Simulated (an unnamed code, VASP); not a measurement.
**Li (Li(110)): VASP beside the unnamed code**

One calculation is typed for both programs; each brings its own data sets. How far apart do they land? Valence electrons are named where the data sets of a main pair hold unlike numbers.

Main program and level: unnamed code; plane waves, with VASP 6.6.1 beside it; band structure at LDA.

## (1) Starting point

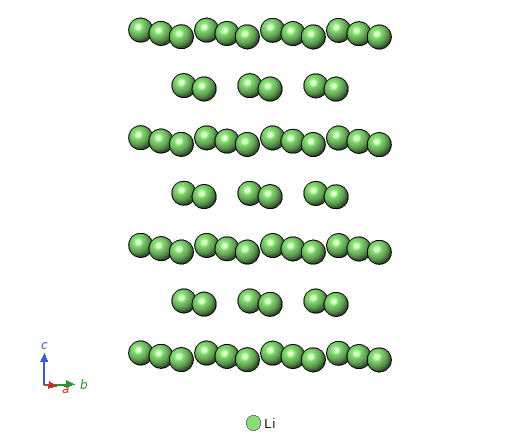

The cell as given, from the side, with the c axis up (lithium green). 2×3×1 cells are drawn. Some periodic images of atoms are drawn too.

The cell holds 7 atoms: 7 Li. Cell: a = 3.022 Å, b = 3.022 Å, c = 32.807 Å, α = 90.0°, β = 90.0°, γ = 70.5°. Vacuum lies along c.

Coordinates:

```xyz
7
Lattice="2.4678 -1.7450 0.0000 2.4678 1.7450 0.0000 0.0000 0.0000 32.8068" Properties=species:S:1:pos:R:3
Li    0.0000    0.0000    9.0000
Li    2.4678    0.0000   11.4678
Li    0.0000    0.0000   13.9356
Li    2.4678    0.0000   16.4034
Li    0.0000    0.0000   18.8712
Li    2.4678    0.0000   21.3390
Li    0.0000    0.0000   23.8068
```

## (2) VASP: band structure, LDA

A single point gives forces, pressure and levels at one fixed geometry, so differences don't come from the geometry; what else differs is listed under the comparison.

Lines of VASP's logs that name or quote its potential files are left out.

INCAR reads:

```
SYSTEM = Li
PREC = Normal
ENCUT = 300
EDIFF = 1E-06
NELM = 120
ISMEAR = -1
SIGMA = 0.1
LREAL = .FALSE.
ALGO = Fast
GGA = CA
NBANDS = 21
LORBIT = 11
LWAVE = .FALSE.
LCHARG = .TRUE.
IDIPOL = 3
LDIPOL = .TRUE.
DIPOL = 0.5 0.5 0.5
LVHAR = .TRUE.
LVACPOTAV = .TRUE.
LELF = .TRUE.
NEDOS = 1500
```

POSCAR reads:

```
Li
1.0
    2.4678026663     -1.7450000000      0.0000000000
    2.4678026663      1.7450000000      0.0000000000
    0.0000000000      0.0000000000     32.8068159980
Li
7
Direct
    0.0000000000      0.0000000000      0.2743332361
    0.5000000000      0.5000000000      0.3495554908
    0.0000000000      0.0000000000      0.4247777454
    0.5000000000      0.5000000000      0.5000000000
    0.0000000000      0.0000000000      0.5752222546
    0.5000000000      0.5000000000      0.6504445092
    0.0000000000      0.0000000000      0.7256667639
```

KPOINTS reads:

```
Automatic mesh
0
Gamma
14 14 1
0 0 0
```

KPOINTS_OPT reads:

```
Line mode
14
Line-mode
Reciprocal
  0.00000000   0.00000000   0.00000000 GAMMA
  0.37500000  -0.37500000   0.00000000 X

  0.37500000  -0.37500000   0.00000000 X
  0.62500000   0.37500000   0.00000000 A1

  0.62500000   0.37500000   0.00000000 A1
  0.50000000   0.50000000   0.00000000 Y

  0.50000000   0.50000000   0.00000000 Y
  0.00000000   0.00000000   0.00000000 GAMMA
```

PAW data sets: Li (LDA family, release 64).

Launch:

```sh
> mpirun -np 2 vasp_std
```

What it wrote:

```text
[banner, memory and clock lines left out]
running    2 mpi-ranks, on    1 nodes
 distrk:  each k-point on    2 cores,    1 groups
 distr:  one band on    1 cores,    2 groups

 POSCAR found type information on POSCAR Li
 POSCAR found :  1 types and       7 ions
 LDA part: xc-table for (Slater(with rela. corr.)+CA(PZ))
 , standard interpolation
|                                                                             |
|           W    W    AA    RRRRR   N    N  II  N    N   GGGG   !!!           |
|           W    W   A  A   R    R  NN   N  II  NN   N  G    G  !!!           |
|           W    W  A    A  R    R  N N  N  II  N N  N  G       !!!           |
|           W WW W  AAAAAA  RRRRR   N  N N  II  N  N N  G  GGG   !            |
|           WW  WW  A    A  R   R   N   NN  II  N   NN  G    G                |
|           W    W  A    A  R    R  N    N  II  N    N   GGGG   !!!           |
|                                                                             |
|     The number of bands has been changed from the values supplied in        |
|     The orbitals not found in the WAVECAR file will be initialized with     |
|     random numbers, which is usually adequate. For correlated               |
|     calculations, however, you should redo the groundstate calculation.     |
|     I found NBANDS = 21. Now, NBANDS = 22.                                  |
|                                                                             |

 POSCAR, INCAR and KPOINTS ok, starting setup
 FFT: planning ... GRIDC
 FFT: planning ... GRID_SOFT
 FFT: planning ... GRID
 WAVECAR not read
 entering main loop
       N       E                     dE             d eps       ncg     rms          rms(c)
DAV:   1    -0.693047102570E+01   -0.69305E+01   -0.13101E+03  2508   0.120E+02
DAV:   2    -0.143118531659E+02   -0.73814E+01   -0.71027E+01  3370   0.255E+01
DAV:   3    -0.146371052151E+02   -0.32525E+00   -0.32181E+00  3292   0.431E+00
DAV:   4    -0.146479382836E+02   -0.10833E-01   -0.10828E-01  3314   0.815E-01
DAV:   5    -0.146485376911E+02   -0.59941E-03   -0.59939E-03  3608   0.192E-01    0.140E+00
RMM:   6    -0.150638424522E+02   -0.41530E+00   -0.68602E-02  3169   0.389E-01    0.253E+00
RMM:   7    -0.138736814632E+02    0.11902E+01   -0.11458E-02  2728   0.185E-01    0.621E-01
RMM:   8    -0.137482129157E+02    0.12547E+00   -0.14352E-02  3130   0.203E-01    0.493E-01
RMM:   9    -0.137536382828E+02   -0.54254E-02   -0.30614E-03  2934   0.961E-02    0.294E-01
RMM:  10    -0.137104854820E+02    0.43153E-01   -0.36649E-03  3247   0.105E-01    0.147E-01
RMM:  11    -0.137100111304E+02    0.47435E-03   -0.53127E-04  3102   0.462E-02    0.498E-02
RMM:  12    -0.137097302117E+02    0.28092E-03   -0.10857E-03  3351   0.540E-02    0.465E-02
RMM:  13    -0.137102348965E+02   -0.50468E-03   -0.11044E-04  3138   0.220E-02    0.192E-02
RMM:  14    -0.137110631578E+02   -0.82826E-03   -0.10371E-04  3296   0.168E-02    0.167E-02
RMM:  15    -0.137111748281E+02   -0.11167E-03   -0.26145E-05  3251   0.999E-03    0.776E-03
RMM:  16    -0.137113632646E+02   -0.18844E-03   -0.16599E-05  3534   0.670E-03    0.289E-03
RMM:  17    -0.137113735782E+02   -0.10314E-04   -0.33490E-06  3333   0.405E-03    0.191E-03
RMM:  18    -0.137113934701E+02   -0.19892E-04   -0.24574E-06  3308   0.248E-03    0.109E-03
RMM:  19    -0.137113969410E+02   -0.34708E-05   -0.41739E-07  2972   0.148E-03    0.449E-04
RMM:  20    -0.137114095239E+02   -0.12583E-04   -0.23628E-07  3035   0.853E-04    0.293E-04
RMM:  21    -0.137114112093E+02   -0.16854E-05   -0.36625E-08  2745   0.479E-04    0.177E-04
RMM:  22    -0.137114125260E+02   -0.13167E-05   -0.38721E-08  2623   0.354E-04    0.773E-05
RMM:  23    -0.137114125931E+02   -0.67192E-07   -0.36606E-09  2240   0.276E-04
|                                                                             |
|           W    W    AA    RRRRR   N    N  II  N    N   GGGG   !!!           |
|           W    W   A  A   R    R  NN   N  II  NN   N  G    G  !!!           |
|           W    W  A    A  R    R  N N  N  II  N N  N  G       !!!           |
|           W WW W  AAAAAA  RRRRR   N  N N  II  N  N N  G  GGG   !            |
|           WW  WW  A    A  R   R   N   NN  II  N   NN  G    G                |
|           W    W  A    A  R    R  N    N  II  N    N   GGGG   !!!           |
|                                                                             |
|     Did not find any points to average over, which means that no vacuum     |
|     field-free region was found. Please increase the size of  your cell     |
|     in the dimension of the dipole correction to obtain accurate            |
|     workfunction values.                                                    |
|                                                                             |

   1 F= -.13711413E+02 E0= -.13649259E+02  d E =-.124307E+00
 Start KPOINTS_OPT (optional k-point list driver)
k-point batch [1-56\56]
       N       E                     dE             ncg
DAV:   1    -0.101303209491E+03   -0.86154E+04     2472
DAV:   2    -0.555495547954E+03   -0.45419E+03     3428
DAV:   3    -0.580754750638E+03   -0.25259E+02     3202
DAV:   4    -0.581137708594E+03   -0.38296E+00     3166
DAV:   5    -0.581144402399E+03   -0.66938E-02     3242
DAV:   6    -0.581144620168E+03   -0.21777E-03     3154
DAV:   7    -0.581144629034E+03   -0.88665E-05     3186
DAV:   8    -0.581144629368E+03   -0.33319E-06     2130
```

From OUTCAR (step 2):

```text
ion  position               nearest neighbor table
   1  0.000  0.000  0.274-   2 3.02   2 3.02
   2  0.500  0.500  0.350-   3 3.02   3 3.02   1 3.02   1 3.02
   3  0.000  0.000  0.425-   2 3.02   4 3.02   2 3.02   4 3.02
   4  0.500  0.500  0.500-   3 3.02   5 3.02   3 3.02   5 3.02
   5  0.000  0.000  0.575-   4 3.02   6 3.02   4 3.02   6 3.02
   6  0.500  0.500  0.650-   5 3.02   5 3.02   7 3.02   7 3.02
   7  0.000  0.000  0.726-   6 3.02   6 3.02

  LATTYP: Found a base centered orthorhombic cell.
 ALAT       =     3.4900000000
 B/A-ratio  =     1.4142135623
 C/A-ratio  =     9.4002338103

 Subroutine GETGRP returns: Found  8 space group operations
 (whereof  8 operations were pure point group operations)

The static configuration has the point symmetry D_2h.

 Found     57 irreducible k-points:

   k-points           NKPTS =     57   k-points in BZ     NKDIM =     57   number of bands    NBANDS=     22

   dimension x,y,z NGX =    14 NGY =   14 NGZ =  140
   dimension x,y,z NGXF=    28 NGYF=   28 NGZF=  280

   ENCUT  =  300.0 eV  22.05 Ry    4.70 a.u.   4.27  4.27 46.33*2*pi/ulx,y,z

   NELECT =       7.0000    total number of electrons

 k-points in reciprocal lattice and weights: Automatic mesh
   0.00000000  0.00000000  0.00000000       0.005
   0.07142857  0.00000000  0.00000000       0.020
   0.14285714  0.00000000  0.00000000       0.020
   0.21428571  0.00000000  0.00000000       0.020
   0.28571429  0.00000000  0.00000000       0.020
   0.35714286  0.00000000  0.00000000       0.020
   0.42857143  0.00000000  0.00000000       0.020
   0.50000000  0.00000000  0.00000000       0.010
   0.07142857  0.07142857  0.00000000       0.010
[...]
-0.42857143  0.42857143  0.00000000       0.010
   0.50000000  0.50000000  0.00000000       0.005

 dipolmoment           0.000000      0.000000      0.000000 electrons x Angstroem

 average (electrostatic) potential at core
       1 -33.7748       2 -33.3280       3 -33.3004       4 -33.3082       5 -33.3004
       6 -33.3280       7 -33.7748

 E-fermi :  -1.2973

 k-point     1 :       0.0000    0.0000    0.0000
  band No.  band energies     occupation
    ...
      3      -4.1128      2.00000
      4      -3.5705      2.00000
      5      -2.8818      2.00000
      6      -2.0980      1.99933
      7      -1.3705      1.35037
      8      -1.0460      0.14981
      9       1.5434      0.00000
     10       1.7276      0.00000
     11       2.2413      0.00000
     12       2.9100      0.00000
    ...

 k-point     2 :       0.0714    0.0000    0.0000
  band No.  band energies     occupation
    ...
      3      -4.0420      2.00000
      4      -3.4991      2.00000
      5      -2.8089      2.00000
      6      -2.0212      1.99856
      7      -1.2851      0.93877
      8      -0.9531      0.06201
      9       1.6179      0.00000
     10       1.8115      0.00000
     11       2.3032      0.00000
     12       2.9788      0.00000
    ...

 k-point     3 :       0.1429    0.0000    0.0000
  band No.  band energies     occupation
    ...
      2      -4.1997      2.00000
      3      -3.8301      2.00000
      4      -3.2860      2.00000
      5      -2.5920      2.00000
      6      -1.7937      1.98612
      7      -1.0314      0.13080
      8      -0.6747      0.00395
      9       1.8209      0.00000
     10       2.0577      0.00000
     11       2.4808      0.00000
    ...

  Total       -0.9650667     -1.2699010     -1.4642479      0.0000000      0.0000000      0.0000000
  in kB       -5.4722760     -7.2007962     -8.3028131      0.0000000      0.0000000      0.0000000
  external PRESSURE =      -6.9919618 kB  Pullay stress =       0.0000000 kB

  energy-cutoff  :      300.00
  volume of cell :      282.55
      direct lattice vectors                 reciprocal lattice vectors
     2.467802666 -1.745000000  0.000000000     0.202609393 -0.286532951  0.000000000
     2.467802666  1.745000000  0.000000000     0.202609393  0.286532951  0.000000000
     0.000000000  0.000000000 32.806815998     0.000000000  0.000000000  0.030481471

 POSITION                                       TOTAL-FORCE (eV/Angst)
 -----------------------------------------------------------------------------------
      0.00000      0.00000      9.00000         0.000000      0.000000      0.144704
      2.46780      0.00000     11.46780         0.000000      0.000000     -0.062106
      0.00000      0.00000     13.93561        -0.000000      0.000000     -0.013425
      2.46780      0.00000     16.40341        -0.000000     -0.000000      0.000000
      0.00000      0.00000     18.87121        -0.000000      0.000000      0.013425
      2.46780      0.00000     21.33901         0.000000      0.000000      0.062106
      0.00000      0.00000     23.80682         0.000000      0.000000     -0.144704
 -----------------------------------------------------------------------------------
    total drift:                               -0.000000      0.000000     -0.000000

  FREE ENERGIE OF THE ION-ELECTRON SYSTEM (eV)
  ---------------------------------------------------
  free  energy   TOTEN  =       -13.7114125931 eV

  energy  without entropy=      -13.5871051836  energy(sigma->0) =      -13.64925889

 vacuum level on the upper side and lower side of the slab         2.050         2.050

 total charge
# of ion       s       p       d       tot
------------------------------------------
    1        0.115   0.085   0.000   0.200
    2        0.109   0.110   0.000   0.219
    3        0.111   0.110   0.000   0.220
    4        0.111   0.109   0.000   0.220
    5        0.111   0.110   0.000   0.220
    6        0.109   0.110   0.000   0.219
    7        0.115   0.085   0.000   0.200
--------------------------------------------------
tot          0.780   0.718   0.000   1.499

[... 3 further parts left out ...]
```

This run has no spin polarisation. Its electron count is odd, so without a moment it is a metal by construction.

(Part 1 of 2 ends here.)

[Lines on the potential files, build, host, timing and source positions are cut from VASP's logs without a mark.]

[Logs are printed without paths, hosts, clocks, repeated set-up lines and the standing remarks that a program may print on its own settings, such as how far it seeks lower states.]

[Hosts, paths, dates, database ids (printed as entryN), source tags and the programs' standing remarks are cut or masked in the printed files.]
